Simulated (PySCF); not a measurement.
# B3H6NO: NMR shifts at several levels of theory

Aim: compute the NMR shifts of B3H6NO (`BNBOB`) at several levels, and see how far they spread and what each costs.

The runs use PySCF 2.14.0, with density-fitted response routines of our own; the level of theory stands in each step. All values are computed, except where a source is named. Atoms count from 0, in the outputs and in this text.

## (1) The starting structure

11 atoms, charge 0, multiplicity 1; geometry from: GFN2-xTB. The atoms were then displaced at random by about 0.01 Å, so the start is not that level's minimum.

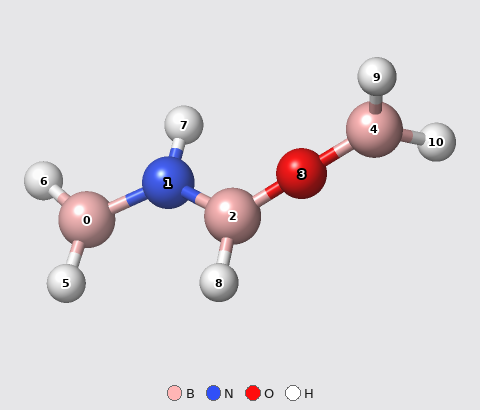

The starting geometry (boron pink, nitrogen blue, oxygen red, hydrogen white), atoms numbered; sticks join atoms by distance.

## (2) Optimising the geometry at PBE0-D3(BJ)/def2-SVP

The job: settings as JSON, then the geometry in Å.

```
{"job": {"xc": "PBE0", "basis": "def2-SVP", "d3": "d3bj", "grid": 1, "shake": 0.01, "kind": "geom"}, "charge": 0, "multiplicity": 1}
B      2.361660     0.072330     0.701380
N      0.960450     0.295900     0.548160
B     -0.052800    -0.611800     0.049220
O     -1.253270    -0.225400    -0.007190
B     -2.520000     0.170780    -0.066740
H      2.790640    -0.930540     0.388630
H      3.016490     0.961810     1.122180
H      0.617210     1.210130     0.817670
H      0.275260    -1.683410    -0.267250
H     -2.919950     0.706300    -1.023770
H     -3.237580     0.008070     0.881730
```

Started as:

```bash
OMP_NUM_THREADS=1 python probes_run.py task.json out
```

One launch serves the whole session: the jobs run in the order shown.

What it wrote:

```text
step   0  E = -207.84763523  max force = 0.088150
step   1  E = -207.85902190  max force = 0.021287
step   2  E = -207.85972912  max force = 0.011802
step   3  E = -207.85995045  max force = 0.002270
step   4  E = -207.85997160  max force = 0.002760
step   5  E = -207.86000596  max force = 0.001593
step   6  E = -207.86002729  max force = 0.000776
step   7  E = -207.86003586  max force = 0.000538
step   8  E = -207.86003872  max force = 0.000594
step   9  E = -207.86004174  max force = 0.000394
optimisation converged
```

It took 30 s on 1 thread of Arm Neoverse V1, shared host; peak memory 0.4 GiB.

Relaxation path:

```tsv
step	energy from step 0 (eV)	largest force component (eV/Å)
0	0.0000	4.5329
1	-0.3098	1.0946
2	-0.3291	0.6069
3	-0.3351	0.1167
4	-0.3357	0.1419
5	-0.3366	0.0819
6	-0.3372	0.0399
7	-0.3374	0.0277
8	-0.3375	0.0305
9	-0.3376	0.0203
```

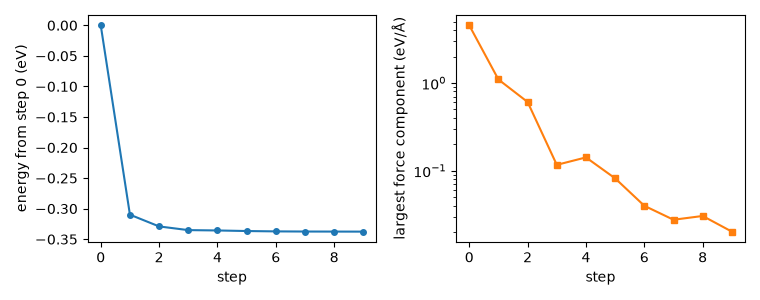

Energy and force, step by step.

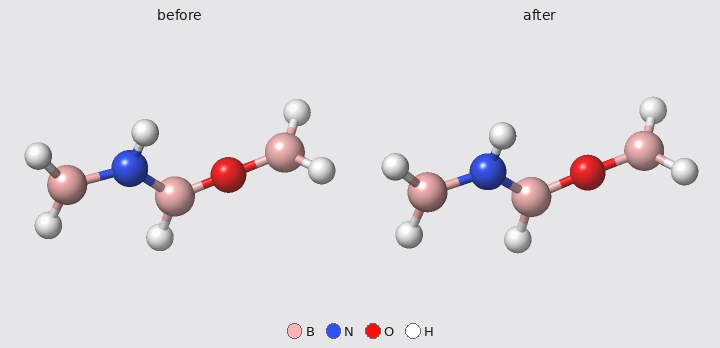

Before and after, at one scale.

Distances of close pairs at the start and the end, largest changes first:

```tsv
bond	before (Å)	after (Å)	change (Å)
B2–O3	1.262	1.347	+0.084
B0–H5	1.135	1.207	+0.073
B4–H9	1.167	1.211	+0.044
B2–H8	1.165	1.205	+0.041
B0–H6	1.182	1.209	+0.027
N1–B2	1.449	1.431	-0.018
B0–N1	1.427	1.411	-0.016
B4–H10	1.200	1.212	+0.011
```

The end geometry stands in the next job.

```tsv
at the end point	value
point group (found at 0.08 Å tolerance)	Cs
rotational constants (GHz, main isotopes)	31.398, 2.288, 2.174
dipole moment (D)	1.09
```

## (3) Shielding tensors: PBE0/pcSseg-2

The job: settings as JSON, then the geometry in Å.

```
{"job": {"kind": "nmr", "xc": "PBE0", "basis": "pcSseg-2", "pop": false}, "charge": 0, "multiplicity": 1}
B      2.381384     0.108297     0.569341
N      0.995788     0.367326     0.508295
B     -0.013405    -0.561166     0.097999
O     -1.305065    -0.180423     0.090939
B     -2.603296     0.120784     0.066350
H      2.786885    -0.983258     0.250148
H      3.132275     0.980565     0.939221
H      0.674377     1.292237     0.781610
H      0.280785    -1.679212    -0.242352
H     -3.076004     0.589978    -0.945529
H     -3.266656    -0.072889     1.061468
```

With the program's defaults for keys left out, this is: GIAO PBE0/pcSseg-2 NMR shielding, non-relativistic, gas phase.

What it wrote:

```text
coarse grid: 9128 points
cycle   1  E = -207.9989600285  dE =  3.566e-01  |g| = 6.504e-01  |ddm| = 2.166e+00
cycle   2  E = -207.8711048597  dE =  1.279e-01  |g| = 1.055e+00  |ddm| = 7.402e-01
cycle   3  E = -208.0751218320  dE = -2.040e-01  |g| = 1.042e-01  |ddm| = 4.654e-01
cycle   4  E = -208.0770934925  dE = -1.972e-03  |g| = 4.470e-02  |ddm| = 8.238e-02
cycle   5  E = -208.0774733537  dE = -3.799e-04  |g| = 1.369e-02  |ddm| = 2.635e-02
cycle   6  E = -208.0775155315  dE = -4.218e-05  |g| = 2.258e-03  |ddm| = 9.468e-03
cycle   7  E = -208.0775166871  dE = -1.156e-06  |g| = 4.725e-04  |ddm| = 2.448e-03
final grid: 88056 points
cycle   8  E = -208.0852600007  dE = -9.816e-05  |g| = 7.505e-03  |ddm| = 5.417e-02
cycle   9  E = -208.0852455532  dE =  1.445e-05  |g| = 1.165e-02  |ddm| = 9.033e-03
cycle  10  E = -208.0852711921  dE = -2.564e-05  |g| = 8.012e-04  |ddm| = 4.882e-03
cycle  11  E = -208.0852713293  dE = -1.372e-07  |g| = 3.450e-04  |ddm| = 1.051e-03
cycle  12  E = -208.0852713488  dE = -1.950e-08  |g| = 1.108e-04  |ddm| = 1.904e-04
cycle  13  E = -208.0852713513  dE = -2.523e-09  |g| = 1.849e-05  |ddm| = 8.707e-05
cycle  14  E = -208.0852713514  dE = -7.628e-11  |g| = 4.020e-06  |ddm| = 1.725e-05
converged SCF energy = -208.0852713514

GIAO shielding tensors (ppm)
atom      isotropic    diamagn.    paramagn.     s11        s22        s33       span
  0 B       48.536     192.014    -143.478      8.859     18.531    118.217    109.358
  1 N       92.395     321.689    -229.295    -34.458     93.344    218.299    252.757
  2 B       69.977     196.188    -126.211     47.799     67.698     94.435     46.636
  3 O       40.377     408.160    -367.782    -84.499     29.892    175.738    260.237
  4 B       54.647     194.360    -139.712      5.113     54.745    104.084     98.971
  5 H       25.736      29.073      -3.337     23.387     26.396     27.424      4.037
  6 H       25.822      28.435      -2.612     24.043     26.346     27.078      3.035
  7 H       25.292      33.264      -7.972     22.675     25.985     27.216      4.541
  8 H       26.275      29.325      -3.050     24.280     26.624     27.921      3.641
  9 H       25.774      29.444      -3.670     25.284     25.739     26.299      1.015
 10 H       25.776      28.652      -2.876     25.278     25.728     26.323      1.045
```

It took 27 s on 1 thread of Arm Neoverse V1, shared host; peak memory 0.92 GiB.

The references, computed at this level on geometries of the same kind, shield at (ppm): ¹H TMS 31.25, ¹⁵N NH3 261.7, ¹⁷O H2O 328.2, ¹¹B BF3·OEt2 99.1. Their shielding less the atom's gives the shift. The references are single molecules in the gas phase, so shifts against H2O, NH3, PH3, H3PO4 or CFCl3 are not on the usual liquid scales and can be off by tens of ppm. Atoms listed in one row are averaged.

```tsv
atoms	environment	σ (ppm)	δ (ppm)
H7	hydrogen on a nitrogen bonded to 2 B	25.29	5.95
H9, H10	hydrogen on a boron bonded to O	25.78	5.47
H5, H6	hydrogen on a boron bonded to N	25.78	5.47
H8	hydrogen on a boron bonded to N, O	26.28	4.97
B0	boron bonded to N, 2 H	48.5	50.5
B4	boron bonded to O, 2 H	54.6	44.4
B2	boron bonded to N, O, H	70.0	29.1
N1	nitrogen bonded to 2 B, H	92.4	169.3
O3	oxygen bonded to 2 B	40.4	287.8
```

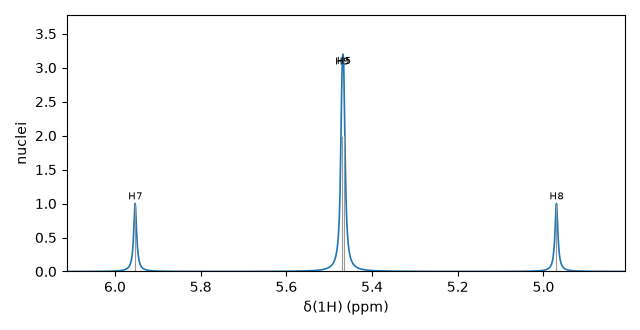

¹H lines at the computed shifts, without couplings. Lines are broadened to a width of 0.01 ppm (Lorentzian).

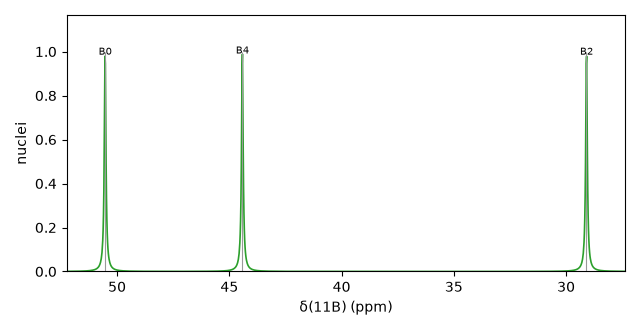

¹¹B lines at the computed shifts, without couplings. Lines are broadened to a width of 0.09 ppm (Lorentzian).

## (4) NMR shieldings: mPW1PW91/pcSseg-2

The job, as its differences from that of step 3:

```diff
@@ -1,2 +1,2 @@
-{"job": {"kind": "nmr", "xc": "PBE0", "basis": "pcSseg-2", "pop": false}, "charge": 0, "multiplicity": 1}
+{"job": {"kind": "nmr", "xc": "mPW1PW91", "basis": "pcSseg-2", "pop": false}, "charge": 0, "multiplicity": 1}
 B      2.381384     0.108297     0.569341
```

With the program's defaults for keys left out, this is: GIAO mPW1PW91/pcSseg-2 NMR shielding, non-relativistic, gas phase.

What it wrote:

```text
coarse grid: 9128 points
cycle   1  E = -208.1996492995  dE =  3.577e-01  |g| = 6.715e-01  |ddm| = 2.134e+00
cycle   2  E = -208.0632049710  dE =  1.364e-01  |g| = 1.088e+00  |ddm| = 7.510e-01
cycle   3  E = -208.2798236197  dE = -2.166e-01  |g| = 1.073e-01  |ddm| = 4.794e-01
cycle   4  E = -208.2818943180  dE = -2.071e-03  |g| = 4.667e-02  |ddm| = 8.315e-02
cycle   5  E = -208.2823084797  dE = -4.142e-04  |g| = 1.383e-02  |ddm| = 2.700e-02
cycle   6  E = -208.2823516717  dE = -4.319e-05  |g| = 2.339e-03  |ddm| = 9.641e-03
cycle   7  E = -208.2823529119  dE = -1.240e-06  |g| = 4.852e-04  |ddm| = 2.523e-03
final grid: 88056 points
cycle   8  E = -208.2901518845  dE = -9.501e-05  |g| = 5.451e-03  |ddm| = 5.123e-02
cycle   9  E = -208.2901455860  dE =  6.298e-06  |g| = 8.019e-03  |ddm| = 6.890e-03
cycle  10  E = -208.2901580337  dE = -1.245e-05  |g| = 7.057e-04  |ddm| = 3.518e-03
cycle  11  E = -208.2901581361  dE = -1.024e-07  |g| = 3.033e-04  |ddm| = 8.960e-04
cycle  12  E = -208.2901581508  dE = -1.476e-08  |g| = 1.072e-04  |ddm| = 1.651e-04
cycle  13  E = -208.2901581531  dE = -2.235e-09  |g| = 1.743e-05  |ddm| = 7.720e-05
cycle  14  E = -208.2901581532  dE = -6.884e-11  |g| = 3.933e-06  |ddm| = 1.656e-05
converged SCF energy = -208.2901581532

GIAO shielding tensors (ppm)
atom      isotropic    diamagn.    paramagn.     s11        s22        s33       span
  0 B       48.859     192.670    -143.810      9.895     18.807    117.877    107.982
  1 N       92.673     321.585    -228.911    -33.764     93.617    218.167    251.931
  2 B       70.034     196.421    -126.387     47.886     67.873     94.342     46.456
  3 O       42.685     408.489    -365.804    -80.444     31.907    176.592    257.036
  4 B       55.025     194.472    -139.447      6.232     54.940    103.902     97.670
  5 H       25.823      29.176      -3.353     23.491     26.465     27.513      4.023
  6 H       25.911      28.455      -2.545     24.143     26.416     27.173      3.031
  7 H       25.388      33.390      -8.001     22.741     26.087     27.337      4.596
  8 H       26.352      29.348      -2.996     24.356     26.699     28.002      3.646
  9 H       25.863      29.501      -3.638     25.365     25.805     26.418      1.053
 10 H       25.865      28.710      -2.845     25.359     25.795     26.442      1.083
```

It took 27 s on 1 thread of Arm Neoverse V1, shared host; peak memory 0.92 GiB.

Key values: δ B0 50.3, B4 44.1, B2 29.1, N1 167.8, H7 5.90, H9 5.43 ppm (means over like atoms).

## (5) Shielding tensors: WP04/pcSseg-2

The job, as its differences from that of step 4:

```diff
@@ -1,2 +1,2 @@
-{"job": {"kind": "nmr", "xc": "mPW1PW91", "basis": "pcSseg-2", "pop": false}, "charge": 0, "multiplicity": 1}
+{"job": {"kind": "nmr", "xc": "WP04", "basis": "pcSseg-2", "pop": false}, "charge": 0, "multiplicity": 1}
 B      2.381384     0.108297     0.569341
```

Level: GIAO WP04/pcSseg-2 NMR shielding, non-relativistic, gas phase.

What it wrote:

```text
coarse grid: 9128 points
cycle   1  E = -213.2020574365  dE =  3.260e-01  |g| = 1.069e+00  |ddm| = 2.114e+00
cycle   2  E = -212.5877536091  dE =  6.143e-01  |g| = 2.007e+00  |ddm| = 1.231e+00
cycle   3  E = -213.3849939953  dE = -7.972e-01  |g| = 2.590e-01  |ddm| = 9.316e-01
cycle   4  E = -213.3961936426  dE = -1.120e-02  |g| = 1.347e-01  |ddm| = 2.099e-01
cycle   5  E = -213.3995822932  dE = -3.389e-03  |g| = 3.717e-02  |ddm| = 7.810e-02
cycle   6  E = -213.3998966117  dE = -3.143e-04  |g| = 7.923e-03  |ddm| = 2.941e-02
cycle   7  E = -213.3999111894  dE = -1.458e-05  |g| = 1.486e-03  |ddm| = 9.012e-03
cycle   8  E = -213.3999117493  dE = -5.599e-07  |g| = 3.049e-04  |ddm| = 1.831e-03
final grid: 88056 points
cycle   9  E = -213.4156793278  dE = -1.778e-04  |g| = 7.304e-03  |ddm| = 7.069e-02
cycle  10  E = -213.4156631496  dE =  1.618e-05  |g| = 1.146e-02  |ddm| = 1.008e-02
cycle  11  E = -213.4156903037  dE = -2.715e-05  |g| = 1.003e-03  |ddm| = 5.414e-03
cycle  12  E = -213.4156905082  dE = -2.045e-07  |g| = 4.595e-04  |ddm| = 1.454e-03
cycle  13  E = -213.4156905418  dE = -3.364e-08  |g| = 2.283e-04  |ddm| = 2.854e-04
cycle  14  E = -213.4156905509  dE = -9.075e-09  |g| = 2.685e-05  |ddm| = 1.550e-04
cycle  15  E = -213.4156905510  dE = -1.559e-10  |g| = 6.143e-06  |ddm| = 2.437e-05
converged SCF energy = -213.4156905510

GIAO shielding tensors (ppm)
atom      isotropic    diamagn.    paramagn.     s11        s22        s33       span
  0 B       45.333     191.365    -146.032     10.639     15.614    109.745     99.106
  1 N       94.067     320.093    -226.026    -23.917     97.632    208.487    232.405
  2 B       65.505     194.447    -128.941     43.005     64.655     88.855     45.850
  3 O       66.747     398.219    -331.471    -36.170     53.377    183.035    219.205
  4 B       52.260     192.933    -140.673      7.843     51.906     97.031     89.188
  5 H       26.819      29.821      -3.002     24.633     27.256     28.567      3.935
  6 H       26.921      28.863      -1.942     25.216     27.273     28.274      3.058
  7 H       26.155      33.115      -6.960     23.239     26.838     28.387      5.147
  8 H       27.230      30.429      -3.199     25.216     27.620     28.853      3.638
  9 H       26.853      29.910      -3.057     26.273     26.620     27.666      1.393
 10 H       26.856      29.231      -2.375     26.268     26.611     27.690      1.422
```

Run time: 28 s. Hardware: 1 thread of Arm Neoverse V1, shared host; peak memory 0.92 GiB.

Key values: δ B0 48.9, B4 41.9, B2 28.7, N1 150.7, H7 5.46, H9 4.76 ppm (means over like atoms).

## (6) Nuclear shieldings: B97-2/pcSseg-2

The job, as its differences from that of step 5:

```diff
@@ -1,2 +1,2 @@
-{"job": {"kind": "nmr", "xc": "WP04", "basis": "pcSseg-2", "pop": false}, "charge": 0, "multiplicity": 1}
+{"job": {"kind": "nmr", "xc": "B97-2", "basis": "pcSseg-2", "pop": false}, "charge": 0, "multiplicity": 1}
 B      2.381384     0.108297     0.569341
```

Level: GIAO B97-2/pcSseg-2 NMR shielding, non-relativistic, gas phase.

What it wrote:

```text
coarse grid: 9128 points
cycle   1  E = -208.1772970845  dE =  3.416e-01  |g| = 6.909e-01  |ddm| = 2.135e+00
cycle   2  E = -208.0128249206  dE =  1.645e-01  |g| = 1.154e+00  |ddm| = 7.930e-01
cycle   3  E = -208.2620104084  dE = -2.492e-01  |g| = 1.178e-01  |ddm| = 5.203e-01
cycle   4  E = -208.2645711963  dE = -2.561e-03  |g| = 5.120e-02  |ddm| = 9.322e-02
cycle   5  E = -208.2650737391  dE = -5.025e-04  |g| = 1.526e-02  |ddm| = 3.017e-02
cycle   6  E = -208.2651269941  dE = -5.325e-05  |g| = 2.874e-03  |ddm| = 1.092e-02
cycle   7  E = -208.2651288707  dE = -1.877e-06  |g| = 5.786e-04  |ddm| = 2.967e-03
final grid: 88056 points
cycle   8  E = -208.2727886331  dE = -1.205e-04  |g| = 3.674e-03  |ddm| = 5.160e-02
cycle   9  E = -208.2727878540  dE =  7.791e-07  |g| = 4.563e-03  |ddm| = 6.555e-03
cycle  10  E = -208.2727916086  dE = -3.755e-06  |g| = 9.970e-04  |ddm| = 2.608e-03
cycle  11  E = -208.2727918086  dE = -2.000e-07  |g| = 1.860e-04  |ddm| = 9.774e-04
cycle  12  E = -208.2727918160  dE = -7.311e-09  |g| = 5.855e-05  |ddm| = 1.743e-04
cycle  13  E = -208.2727918167  dE = -7.103e-10  |g| = 1.349e-05  |ddm| = 4.981e-05
converged SCF energy = -208.2727918167

GIAO shielding tensors (ppm)
atom      isotropic    diamagn.    paramagn.     s11        s22        s33       span
  0 B       52.015     192.485    -140.470     15.419     22.790    117.835    102.416
  1 N       97.538     321.799    -224.261    -24.520     99.469    217.665    242.185
  2 B       72.126     196.617    -124.491     51.242     70.326     94.810     43.567
  3 O       52.534     408.943    -356.409    -64.945     40.813    181.735    246.680
  4 B       58.053     194.666    -136.613     12.231     57.813    104.115     91.884
  5 H       25.992      29.236      -3.244     23.747     26.583     27.646      3.899
  6 H       26.078      28.476      -2.399     24.386     26.539     27.308      2.922
  7 H       25.568      33.478      -7.911     22.874     26.215     27.614      4.740
  8 H       26.493      29.453      -2.960     24.472     26.832     28.174      3.703
  9 H       26.012      29.570      -3.558     25.465     25.937     26.632      1.167
 10 H       26.014      28.720      -2.706     25.459     25.928     26.655      1.196
```

Run time: 26 s. Hardware: 1 thread of Arm Neoverse V1, shared host; peak memory 0.92 GiB.

Key values: δ B0 48.1, B4 42.1, B2 28.0, N1 162.1, H7 5.79, H9 5.35 ppm (means over like atoms).

## (7) Shielding tensors: BHandHLYP/pcSseg-2

The job, as its differences from that of step 6:

```diff
@@ -1,2 +1,2 @@
-{"job": {"kind": "nmr", "xc": "B97-2", "basis": "pcSseg-2", "pop": false}, "charge": 0, "multiplicity": 1}
+{"job": {"kind": "nmr", "xc": "BHandHLYP", "basis": "pcSseg-2", "pop": false}, "charge": 0, "multiplicity": 1}
 B      2.381384     0.108297     0.569341
```

Level: GIAO BHandHLYP/pcSseg-2 NMR shielding, non-relativistic, gas phase.

What it wrote:

```text
coarse grid: 9128 points
cycle   1  E = -208.1659214816  dE =  4.409e-01  |g| = 6.222e-01  |ddm| = 2.112e+00
cycle   2  E = -208.1485935017  dE =  1.733e-02  |g| = 7.294e-01  |ddm| = 5.904e-01
cycle   3  E = -208.2404451648  dE = -9.185e-02  |g| = 6.178e-02  |ddm| = 3.065e-01
cycle   4  E = -208.2410828529  dE = -6.377e-04  |g| = 3.229e-02  |ddm| = 6.415e-02
cycle   5  E = -208.2412909848  dE = -2.081e-04  |g| = 6.427e-03  |ddm| = 1.933e-02
cycle   6  E = -208.2412999156  dE = -8.931e-06  |g| = 1.053e-03  |ddm| = 4.518e-03
final grid: 88056 points
cycle   7  E = -208.2492438400  dE = -3.965e-05  |g| = 3.369e-03  |ddm| = 3.289e-02
cycle   8  E = -208.2492435244  dE =  3.156e-07  |g| = 3.558e-03  |ddm| = 3.568e-03
cycle   9  E = -208.2492460362  dE = -2.512e-06  |g| = 1.692e-04  |ddm| = 1.584e-03
cycle  10  E = -208.2492460436  dE = -7.398e-09  |g| = 6.646e-05  |ddm| = 2.040e-04
cycle  11  E = -208.2492460446  dE = -1.054e-09  |g| = 2.005e-05  |ddm| = 5.540e-05
cycle  12  E = -208.2492460447  dE = -9.567e-11  |g| = 1.177e-05  |ddm| = 1.543e-05
converged SCF energy = -208.2492460447

GIAO shielding tensors (ppm)
atom      isotropic    diamagn.    paramagn.     s11        s22        s33       span
  0 B       52.814     189.978    -137.164     16.871     22.740    118.830    101.960
  1 N       98.535     321.594    -223.059    -26.662    102.004    220.261    246.923
  2 B       73.046     193.140    -120.094     50.533     72.240     96.364     45.831
  3 O       63.580     411.440    -347.860    -55.737     51.193    195.283    251.020
  4 B       58.981     191.909    -132.928     11.676     59.433    105.835     94.160
  5 H       26.168      29.031      -2.863     24.058     26.547     27.899      3.841
  6 H       26.269      28.616      -2.347     24.694     26.512     27.601      2.907
  7 H       25.802      33.535      -7.733     22.792     26.501     28.111      5.319
  8 H       26.689      29.247      -2.559     24.495     27.020     28.551      4.056
  9 H       26.239      29.468      -3.229     25.529     26.136     27.050      1.522
 10 H       26.242      28.711      -2.469     25.524     26.127     27.073      1.549
```

It took 26 s on 1 thread of Arm Neoverse V1, shared host; peak memory 0.97 GiB.

In short: δ B0 50.7, B4 44.6, B2 30.5, N1 161.2, H7 5.65, H5 5.23 ppm (means over like atoms).

## (8) Shielding tensors: CAM-B3LYP/pcSseg-2

The job, as its differences from that of step 7:

```diff
@@ -1,2 +1,2 @@
-{"job": {"kind": "nmr", "xc": "BHandHLYP", "basis": "pcSseg-2", "pop": false}, "charge": 0, "multiplicity": 1}
+{"job": {"kind": "nmr", "xc": "CAM-B3LYP", "basis": "pcSseg-2", "pop": false}, "charge": 0, "multiplicity": 1}
 B      2.381384     0.108297     0.569341
```

With the program's defaults for keys left out, this is: GIAO CAM-B3LYP/pcSseg-2 NMR shielding, non-relativistic, gas phase.

What it wrote:

```text
coarse grid: 9128 points
cycle   1  E = -208.1530898953  dE =  4.499e-01  |g| = 6.957e-01  |ddm| = 2.117e+00
cycle   2  E = -208.0952180619  dE =  5.787e-02  |g| = 9.336e-01  |ddm| = 6.645e-01
cycle   3  E = -208.2429825410  dE = -1.478e-01  |g| = 6.987e-02  |ddm| = 3.718e-01
cycle   4  E = -208.2437132914  dE = -7.308e-04  |g| = 4.326e-02  |ddm| = 6.337e-02
cycle   5  E = -208.2440703766  dE = -3.571e-04  |g| = 8.666e-03  |ddm| = 2.362e-02
cycle   6  E = -208.2440869109  dE = -1.653e-05  |g| = 1.598e-03  |ddm| = 6.813e-03
cycle   7  E = -208.2440875743  dE = -6.634e-07  |g| = 3.362e-04  |ddm| = 2.002e-03
final grid: 88056 points
cycle   8  E = -208.2547882653  dE = -6.939e-05  |g| = 4.066e-03  |ddm| = 3.908e-02
cycle   9  E = -208.2547872684  dE =  9.969e-07  |g| = 4.632e-03  |ddm| = 4.292e-03
cycle  10  E = -208.2547912977  dE = -4.029e-06  |g| = 2.227e-04  |ddm| = 1.922e-03
cycle  11  E = -208.2547913094  dE = -1.169e-08  |g| = 7.973e-05  |ddm| = 2.781e-04
cycle  12  E = -208.2547913111  dE = -1.646e-09  |g| = 2.528e-05  |ddm| = 9.369e-05
cycle  13  E = -208.2547913112  dE = -1.310e-10  |g| = 1.314e-05  |ddm| = 2.079e-05
converged SCF energy = -208.2547913112

GIAO shielding tensors (ppm)
atom      isotropic    diamagn.    paramagn.     s11        s22        s33       span
  0 B       45.548     189.735    -144.188      5.044     14.356    117.243    112.200
  1 N       91.705     319.542    -227.836    -35.447     93.729    216.834    252.281
  2 B       67.577     193.117    -125.540     43.839     65.389     93.504     49.665
  3 O       42.992     405.682    -362.690    -84.372     31.787    181.560    265.932
  4 B       51.999     191.784    -139.785     -0.133     52.355    103.775    103.908
  5 H       25.870      28.968      -3.098     23.512     26.452     27.647      4.135
  6 H       25.959      28.674      -2.715     24.167     26.409     27.300      3.134
  7 H       25.489      33.129      -7.639     22.876     26.168     27.424      4.548
  8 H       26.404      29.413      -3.008     24.381     26.795     28.037      3.656
  9 H       25.925      29.374      -3.449     25.375     25.867     26.534      1.159
 10 H       25.928      28.765      -2.836     25.369     25.857     26.558      1.189
```

It took 36 s on 1 thread of Arm Neoverse V1, shared host; peak memory 1.1 GiB.

Key values: δ B0 52.3, B4 45.9, B2 30.3, N1 170.1, H7 5.85, H5 5.42 ppm (means over like atoms).

[end of part 1 of 2]
